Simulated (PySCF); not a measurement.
The calculation's input:

```
{"job": {"kind": "epr", "basis": "pcH-1"}, "charge": 0, "multiplicity": 2}
C     -1.717674     0.790352     0.131585
C     -1.332401    -0.569354     0.615773
N     -0.414587    -1.327739     0.219819
C      0.496050    -1.031053    -0.838297
C      1.620564    -0.126383    -0.516888
C      1.767628     0.624134     0.664425
O      2.688485     1.409855     0.878483
H     -2.793173     0.829580    -0.031193
H     -1.473806     1.521006     0.902308
H     -1.196074     1.066768    -0.780843
H     -1.932050    -0.958699     1.434021
H     -0.032597    -0.628109    -1.720606
H      0.917866    -1.995430    -1.160651
H      2.410840    -0.066429    -1.251266
H      0.986516     0.469490     1.431418
```

Run with:

```sh
OMP_NUM_THREADS=1 python probes_run.py task.json out
```

Geometry: GFN2-xTB.

The calculation used UKS B3LYP, pcH-1 on C H N O, non-relativistic, mean-field spin-orbit, GIAO (PySCF).

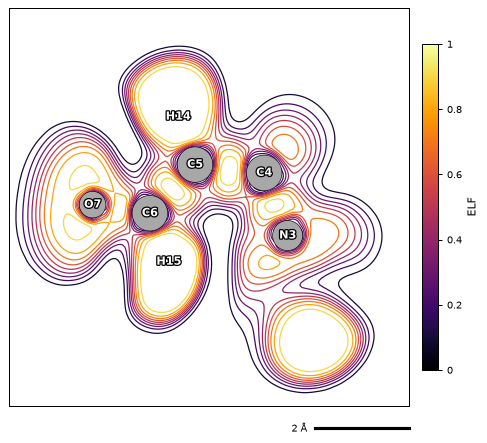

C₅H₈NO (doublet). ELF on the plane of atoms C5, C6 and O7. Grey discs cover the atomic cores.

**What do the fields say about this system?**

- Atoms in the plane: N, C, O and H.
- C–O (1.23 Å): the ELF peaks at about 0.85 between the atoms: a polar covalent bond.
- C–C (1.41 Å): the ELF peaks at about 0.95 between the atoms: a covalent bond.
- C–H (1.08 Å): the ELF climbs to about 1 towards the hydrogen, as it does in any bond to H; an ordinary covalent bond to hydrogen.
- C–N (1.43 Å): the ELF peaks at about 0.95 between the atoms; localised, covalent bonding.
- C–C (1.48 Å): the ELF peaks at about 0.95 between the atoms, as expected for a covalent bond.
- The ELF also peaks beside N3 and O7, away from the bonds: non-bonding electrons, paired or unpaired.

Timing: the PySCF run behind this (15 atoms in its input) took 85 s of wall time on one thread of Arm Neoverse N1, with a peak memory of 0.95 GiB. The host was shared with other jobs, which can slow a run.
